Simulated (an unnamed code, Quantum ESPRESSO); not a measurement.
# Mode couplings of Pt (Fm-3m) in a second program, part 2 of 4

Each step names its level of theory.

So far. Step 2 (Relaxing cell and atoms): The largest force is now zero by symmetry and the largest stress component 0.0082 GPa. Step 3 (Ground state with pw.x): With these potentials, mesh and smearing the cell is at -0.84 GPa. The relaxed cell has a = 3.971 Å (conventional setting).

## Step 4: Second program, linear response: Fermi–Dirac smearing of 0.1 eV

Level of this step: DFT PBE, scalar-relativistic, plane waves, GBRV ultrasoft pseudopotentials (Quantum ESPRESSO).

ph.x gives each mode's frequency and linewidth; λ of a mode follows from Gaussian double-delta sums over the k mesh, here at four widths.

File ph.in:

```
phonons and couplings
 &inputph
    prefix='x',
    outdir='./tmp',
    tr2_ph=1.0d-15,
    fildyn='x.dyn',
    fildvscf='dvscf',
    ldisp=.true.,
    nq1=3,
    nq2=3,
    nq3=3,
    electron_phonon='simple',
    el_ph_ngauss=0,
    el_ph_sigma=0.00734986,
    el_ph_nsigma=4,
    alpha_mix(1)=0.5,
    amass(1)=195.084,
 /
```

Started as:

```
OMP_NUM_THREADS=1 mpirun -n 4 ph.x -nk 4 -in ph.in > ph.x.log
```

Log:

```text
[banner, memory and clock lines left out]
Program PHONON v.7.5

     ./tmp/x.save/

     IMPORTANT: XC functional enforced from input :
     Exchange-correlation= PBE
                           (   1   4   3   4   0   0   0)
     Any further DFT definition will be discarded
     Please, verify this is what you really want

     G-vector sticks info

     negative rho (up, down):  1.780E-01 0.000E+00
     Reading collected, re-writing distributed wavefunctions in ./tmp/

     Dynamical matrices for ( 3, 3, 3)  uniform grid of q-points
     (   4 q-points):
       N         xq(1)         xq(2)         xq(3)
       1   0.000000000   0.000000000   0.000000000
       2   0.235702260   0.235702260  -0.235702260
       3   0.471404521   0.000000000  -0.000000000
       4  -0.000000000  -0.471404521   0.471404521

     Number and degeneracy of irreps per q-point
       N         xq(1)         xq(2)         xq(3)   N irreps
       1   0.000000000   0.000000000   0.000000000       1
        3
       2   0.235702260   0.235702260  -0.235702260       2
        1   2
       3   0.471404521   0.000000000  -0.000000000       2
        1   2
       4  -0.000000000  -0.471404521   0.471404521       3
     No degeneracy

     Saving dvscf to file. Distribute only q points, not irreducible representations.

     Calculation of q =    0.0000000   0.0000000   0.0000000

     phonons and couplings

     bravais-lattice index     =            0
     lattice parameter (alat)  =       5.3060  a.u.
     unit-cell volume          =     105.6302 (a.u.)^3
     number of atoms/cell      =            1
     number of atomic types    =            1
     kinetic-energy cut-off    =      45.0000  Ry
     charge density cut-off    =     360.0000  Ry
     convergence threshold     =      1.0E-15
     beta                      =       0.5000
     number of iterations used =            4
     Exchange-correlation= PBE
                           (   1   4   3   4   0   0   0)

     celldm(1)=    5.30601  celldm(2)=    0.00000  celldm(3)=    0.00000
     celldm(4)=    0.00000  celldm(5)=    0.00000  celldm(6)=    0.00000

     crystal axes: (cart. coord. in units of alat)
               a(1) = (  0.0000  0.7071  0.7071 )
               a(2) = (  0.7071  0.0000  0.7071 )
               a(3) = (  0.7071  0.7071  0.0000 )

     reciprocal axes: (cart. coord. in units 2 pi/alat)
               b(1) = ( -0.7071  0.7071  0.7071 )
               b(2) = (  0.7071 -0.7071  0.7071 )
               b(3) = (  0.7071  0.7071 -0.7071 )

     Atoms inside the unit cell:

     Cartesian axes

     site n.  atom      mass           positions (alat units)
        1  Pt    195.0840   tau(    1) = (    0.00000    0.00000    0.00000  )

     Computing dynamical matrix for
                    q = (   0.0000000   0.0000000   0.0000000 )

     49 Sym.Ops. (with q -> -q+G )

     G cutoff =  256.7309  (  12051 G-vectors)     FFT grid: ( 36, 36, 36)
     G cutoff =  128.3654  (   4285 G-vectors)  smooth grid: ( 24, 24, 24)

     number of k points=    72  Fermi-Dirac smearing, width (Ry)=  0.0073

     PseudoPot. # 1 for Pt read from file:
     ./pseudo/Pt.upf
     Pseudo is Ultrasoft + core correction, Zval = 16.0
     Using radial grid of  985 points,  6 beta functions with:
                l(1) =   0
                l(2) =   0
                l(3) =   1
                l(4) =   1
                l(5) =   2
                l(6) =   2
     Q(r) pseudized with  8 coefficients,  rinner =    1.300   1.300   1.300
                                                       1.300   1.300

     Mode symmetry, O_h (m-3m)  point group:

     Atomic displacements:
     There are    1 irreducible representations

     Representation     1      3 modes -  To be done

     Alpha used in Ewald sum =   2.8000

     negative rho (up, down):  1.780E-01 0.000E+00

     Representation #   1 modes #   1   2   3

     Self-consistent Calculation

     Pert. #  1: Fermi energy shift (Ry) =     2.9296E-25    -6.2693E-38
     Pert. #  2: Fermi energy shift (Ry) =     2.3695E-25    -7.9934E-37
     Pert. #  3: Fermi energy shift (Ry) =     2.4988E-25    -1.2539E-37

      thresh= 1.000E-02 alpha_mix =  0.500 |ddv_scf|^2 =  3.807E-06

     Pert. #  1: Fermi energy shift (Ry) =    -6.8932E-26    -9.7958E-40
     Pert. #  2: Fermi energy shift (Ry) =     3.1019E-25    -1.9592E-39
     Pert. #  3: Fermi energy shift (Ry) =     1.0771E-25    -1.2245E-39

      thresh= 1.951E-04 alpha_mix =  0.500 |ddv_scf|^2 =  1.474E-07

     Pert. #  1: Fermi energy shift (Ry) =     1.7233E-26     8.1887E-40
     Pert. #  2: Fermi energy shift (Ry) =     3.8774E-26    -5.0127E-40
     Pert. #  3: Fermi energy shift (Ry) =    -3.8774E-26     5.0892E-40

      thresh= 3.839E-05 alpha_mix =  0.500 |ddv_scf|^2 =  5.689E-09

     Pert. #  1: Fermi energy shift (Ry) =     1.7233E-26     1.5306E-41
     Pert. #  2: Fermi energy shift (Ry) =    -2.7573E-25     3.8265E-41
     Pert. #  3: Fermi energy shift (Ry) =    -4.3082E-26     4.7831E-41

      thresh= 7.543E-06 alpha_mix =  0.500 |ddv_scf|^2 =  3.702E-11

     Pert. #  1: Fermi energy shift (Ry) =     1.7233E-26     3.8265E-42
     Pert. #  2: Fermi energy shift (Ry) =     8.1856E-26     1.0523E-41
     Pert. #  3: Fermi energy shift (Ry) =    -4.3082E-27    -1.5306E-41

      thresh= 6.084E-07 alpha_mix =  0.500 |ddv_scf|^2 =  8.621E-13

     Pert. #  1: Fermi energy shift (Ry) =    -2.2403E-25    -1.1479E-41
     Pert. #  2: Fermi energy shift (Ry) =    -3.0158E-26    -1.0523E-41
     Pert. #  3: Fermi energy shift (Ry) =    -8.6165E-26    -1.6263E-41

      thresh= 9.285E-08 alpha_mix =  0.500 |ddv_scf|^2 =  2.757E-14

     Pert. #  1: Fermi energy shift (Ry) =    -2.5849E-25    -9.5662E-42
     Pert. #  2: Fermi energy shift (Ry) =     4.6960E-25    -9.5662E-43
     Pert. #  3: Fermi energy shift (Ry) =    -9.0473E-26    -1.4349E-41

      thresh= 1.660E-08 alpha_mix =  0.500 |ddv_scf|^2 =  1.351E-16

     End of self-consistent calculation

     Convergence has been achieved

     Number of q in the star =    1
     List of q in the star:
          1   0.000000000   0.000000000   0.000000000

     Diagonalizing the dynamical matrix

     q = (    0.000000000   0.000000000   0.000000000 )

 **************************************************************************
     freq (    1) =       0.084236 [THz] =       2.809805 [cm-1]
     freq (    2) =       0.084236 [THz] =       2.809805 [cm-1]
     freq (    3) =       0.084236 [THz] =       2.809805 [cm-1]
 **************************************************************************

     Mode symmetry, O_h (m-3m)  point group:

[...]
(   1   4   3   4   0   0   0)

     celldm(1)=   5.306005  celldm(2)=   0.000000  celldm(3)=   0.000000
     celldm(4)=   0.000000  celldm(5)=   0.000000  celldm(6)=   0.000000

     crystal axes: (cart. coord. in units of alat)
               a(1) = (   0.000000   0.707107   0.707107 )
               a(2) = (   0.707107   0.000000   0.707107 )
               a(3) = (   0.707107   0.707107   0.000000 )

     reciprocal axes: (cart. coord. in units 2 pi/alat)
               b(1) = ( -0.707107  0.707107  0.707107 )
               b(2) = (  0.707107 -0.707107  0.707107 )
               b(3) = (  0.707107  0.707107 -0.707107 )

     PseudoPot. # 1 for Pt read from file:
     ./pseudo/Pt.upf
     Pseudo is Ultrasoft + core correction, Zval = 16.0
     Using radial grid of  985 points,  6 beta functions with:
[...]
l(5) =   2
                l(6) =   2
     Q(r) pseudized with  8 coefficients,  rinner =    1.300   1.300   1.300
                                                       1.300   1.300

     atomic species   valence    mass     pseudopotential
     Pt               16.00   195.08400     Pt( 1.00)

     48 Sym. Ops., with inversion, found

   Cartesian axes

     site n.     atom                  positions (alat units)
         1        Pt     tau(   1) = (   0.0000000   0.0000000   0.0000000  )

     number of k points=  1020  Fermi-Dirac smearing, width (Ry)=  0.0073

     Number of k-points >= 100: set verbosity='high' to print them.

     Dense  grid:    12051 G-vectors     FFT dimensions: (  36,  36,  36)

     Smooth grid:     4285 G-vectors     FFT dimensions: (  24,  24,  24)

     The potential is recalculated from file :
     ./tmp/_ph0/x.q_4/x.save/charge-density

     negative rho (up, down):  1.780E-01 0.000E+00
     Starting wfcs are   12 atomic +    3 random wfcs

     Band Structure Calculation
     Davidson diagonalization with overlap

     ethr =  6.25E-11,  avg # of iterations = 16.3

     End of band structure calculation

     Number of k-points >= 100: set verbosity='high' to print the bands.

     the Fermi energy is    21.4996 ev

     Writing config to output data dir ./tmp/_ph0/x.q_4/x.save/ :
     XML data file

     phonons and couplings

     bravais-lattice index     =            0
     lattice parameter (alat)  =       5.3060  a.u.
     unit-cell volume          =     105.6302 (a.u.)^3
     number of atoms/cell      =            1
     number of atomic types    =            1
     kinetic-energy cut-off    =      45.0000  Ry
     charge density cut-off    =     360.0000  Ry
     convergence threshold     =      1.0E-15
     beta                      =       0.5000
     number of iterations used =            4
     Exchange-correlation= PBE
                           (   1   4   3   4   0   0   0)

     celldm(1)=    5.30601  celldm(2)=    0.00000  celldm(3)=    0.00000
     celldm(4)=    0.00000  celldm(5)=    0.00000  celldm(6)=    0.00000

     crystal axes: (cart. coord. in units of alat)
               a(1) = (  0.0000  0.7071  0.7071 )
               a(2) = (  0.7071  0.0000  0.7071 )
               a(3) = (  0.7071  0.7071  0.0000 )

     reciprocal axes: (cart. coord. in units 2 pi/alat)
               b(1) = ( -0.7071  0.7071  0.7071 )
               b(2) = (  0.7071 -0.7071  0.7071 )
               b(3) = (  0.7071  0.7071 -0.7071 )

     Atoms inside the unit cell:

     Cartesian axes

     site n.  atom      mass           positions (alat units)
        1  Pt    195.0840   tau(    1) = (    0.00000    0.00000    0.00000  )

     Computing dynamical matrix for
                    q = (  -0.0000000  -0.4714045   0.4714045 )

      4 Sym.Ops. (no q -> -q+G )

     G cutoff =  256.7309  (  12051 G-vectors)     FFT grid: ( 36, 36, 36)
     G cutoff =  128.3654  (   4285 G-vectors)  smooth grid: ( 24, 24, 24)

     number of k points=  1020  Fermi-Dirac smearing, width (Ry)=  0.0073

     PseudoPot. # 1 for Pt read from file:
     ./pseudo/Pt.upf
     Pseudo is Ultrasoft + core correction, Zval = 16.0
     Using radial grid of  985 points,  6 beta functions with:
                l(1) =   0
                l(2) =   0
                l(3) =   1
                l(4) =   1
                l(5) =   2
                l(6) =   2
     Q(r) pseudized with  8 coefficients,  rinner =    1.300   1.300   1.300
                                                       1.300   1.300

     Mode symmetry, C_2v (mm2)  point group:

     Atomic displacements:
     There are    3 irreducible representations

     Representation     1      1 modes -  To be done

     Representation     2      1 modes -  To be done

     Representation     3      1 modes -  To be done

     Alpha used in Ewald sum =   2.8000

     negative rho (up, down):  1.780E-01 0.000E+00

     Representation #   1 mode #   1

     Self-consistent Calculation

[...]
End of self-consistent calculation

     Convergence has been achieved

     Representation #   2 mode #   2

     Self-consistent Calculation

[...]
End of self-consistent calculation

     Convergence has been achieved

     Representation #   3 mode #   3

     Self-consistent Calculation

[...]
thresh= 1.930E-03 alpha_mix =  0.500 |ddv_scf|^2 =  2.842E-05

      thresh= 5.331E-04 alpha_mix =  0.500 |ddv_scf|^2 =  1.596E-07

      thresh= 3.995E-05 alpha_mix =  0.500 |ddv_scf|^2 =  2.915E-09

      thresh= 5.399E-06 alpha_mix =  0.500 |ddv_scf|^2 =  4.631E-11

      thresh= 6.805E-07 alpha_mix =  0.500 |ddv_scf|^2 =  3.369E-12

      thresh= 1.835E-07 alpha_mix =  0.500 |ddv_scf|^2 =  5.869E-14

      thresh= 2.423E-08 alpha_mix =  0.500 |ddv_scf|^2 =  4.037E-15

      thresh= 6.354E-09 alpha_mix =  0.500 |ddv_scf|^2 =  2.194E-16

     End of self-consistent calculation

     Convergence has been achieved

     Number of q in the star =   12
     List of q in the star:
[...]
5  -0.471404521   0.471404521   0.000000000
          6   0.471404521  -0.471404521   0.000000000
          7  -0.471404521  -0.471404521  -0.000000000
          8   0.000000000   0.471404521  -0.471404521
          9   0.471404521  -0.000000000  -0.471404521
         10   0.471404521   0.000000000   0.471404521
         11  -0.471404521   0.000000000  -0.471404521
         12  -0.471404521  -0.000000000   0.471404521

     Diagonalizing the dynamical matrix

     q = (   -0.000000000  -0.471404521   0.471404521 )

 **************************************************************************
     freq (    1) =       2.981141 [THz] =      99.440150 [cm-1]
     freq (    2) =       4.356869 [THz] =     145.329516 [cm-1]
     freq (    3) =       4.479498 [THz] =     149.419984 [cm-1]
 **************************************************************************

     Mode symmetry, C_2v (mm2)  point group:

     freq (   1-   1) =         99.4  [cm-1]   --> B_1  D_3  S_3
     freq (   2-   2) =        145.3  [cm-1]   --> B_2  D_4  S_4
     freq (   3-   3) =        149.4  [cm-1]   --> A_1  D_1  S_1

     Gaussian Broadening:   0.007 Ry, ngauss=   0
     DOS = 14.603016 states/spin/Ry/Unit Cell at Ef= 21.486288 eV
     double delta at Ef =440.911938
[...]
Gaussian Broadening:   0.015 Ry, ngauss=   0
     DOS = 11.836366 states/spin/Ry/Unit Cell at Ef= 21.494676 eV
     double delta at Ef =247.052204
[...]
lambda(    2)=  0.0619   gamma=   13.29 GHz
     lambda(    3)=  0.0797   gamma=   18.07 GHz

     Gaussian Broadening:   0.022 Ry, ngauss=   0
     DOS = 10.917538 states/spin/Ry/Unit Cell at Ef= 21.506014 eV
     double delta at Ef =208.450238
     lambda(    1)=  0.1214   gamma=   11.25 GHz
     lambda(    2)=  0.0608   gamma=   12.02 GHz
     lambda(    3)=  0.0753   gamma=   15.75 GHz

     Gaussian Broadening:   0.029 Ry, ngauss=   0
     DOS = 10.267862 states/spin/Ry/Unit Cell at Ef= 21.518551 eV
     double delta at Ef =189.729318
     lambda(    1)=  0.1216   gamma=   10.60 GHz
     lambda(    2)=  0.0673   gamma=   12.53 GHz
     lambda(    3)=  0.0800   gamma=   15.74 GHz
```

Hardware: 4 MPI ranks of Intel Xeon 6975P-C (Granite Rapids), shared host.

Numbers from this step:

* highest frequency, solved or plainly interpolated: 157.8 cm⁻¹
* omega log against width: 12.55, 12.58, 12.62, 12.77 meV, at widths 0.1 to 0.4 eV

As ph.x prints them, no sum rule imposed; at the zone centre the sum is no linewidth. Double-delta sums:

```
q1      q2       q3  star  mode  omega (meV)  lambda_q, sigma 0.1 eV  lambda_q, sigma 0.2 eV  lambda_q, sigma 0.3 eV  lambda_q, sigma 0.4 eV  half width at sigma 0.2 (meV)
 0       0        0     1     1       0.3484                       0                       0                       0                       0                        8.27e-5
 0       0        0     1     2       0.3484                       0                       0                       0                       0                        8.27e-5
 0       0        0     1     3       0.3484                       0                       0                       0                       0                        8.27e-5
 0       0   0.3333     8     1         8.68                  0.2233                  0.1608                   0.151                  0.1411                        0.03313
 0       0   0.3333     8     2         8.68                  0.2233                  0.1608                   0.151                  0.1411                        0.03313
 0       0   0.3333     8     3        19.52                  0.0596                  0.0503                  0.0469                  0.0447                         0.0524
 0  0.3333   0.3333     6     1        12.23                  0.1458                  0.0781                  0.0781                  0.0854                        0.03189
 0  0.3333   0.3333     6     2        12.23                  0.1458                  0.0781                  0.0781                  0.0854                        0.03189
 0  0.3333   0.3333     6     3        19.56                  0.1091                  0.0762                  0.0745                  0.0706                        0.07974
 0  0.3333  -0.3333    12     1        12.33                   0.244                  0.1384                  0.1214                  0.1216                        0.05749
 0  0.3333  -0.3333    12     2        18.02                  0.0852                  0.0619                  0.0608                  0.0673                        0.05496
 0  0.3333  -0.3333    12     3        18.53                   0.117                  0.0797                  0.0753                    0.08                        0.07473
```

Mean over the q mesh without its centre; few wavevectors enter, so none of the widths can be taken as converged. The coupling constant λ, lambda by Gaussian width:

```csv
Gaussian width (eV),"coupling constant λ, lambda"
0.100,0.454
0.200,0.297
0.300,0.279
0.400,0.280
```

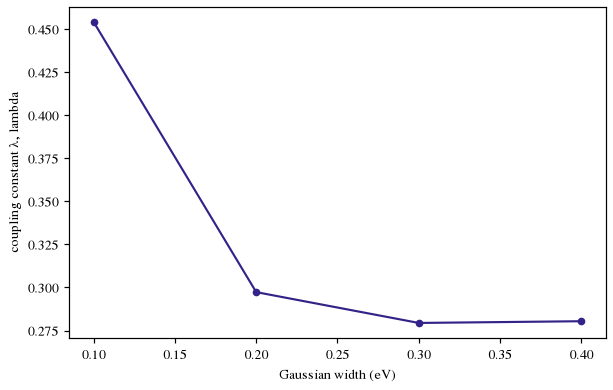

Coupling constant λ, lambda against Gaussian width.

λ runs from 0.454 at 0.1 eV to 0.280 at 0.4 eV.

[end of part 2 of 4]

[Logs are printed without paths, hosts, clocks, repeated set-up lines and the standing remarks that a program may print on its own settings, such as how far it seeks lower states.]

[Hosts, paths, dates, database ids (printed as entryN), source tags and the programs' standing remarks are cut or masked in the printed files.]
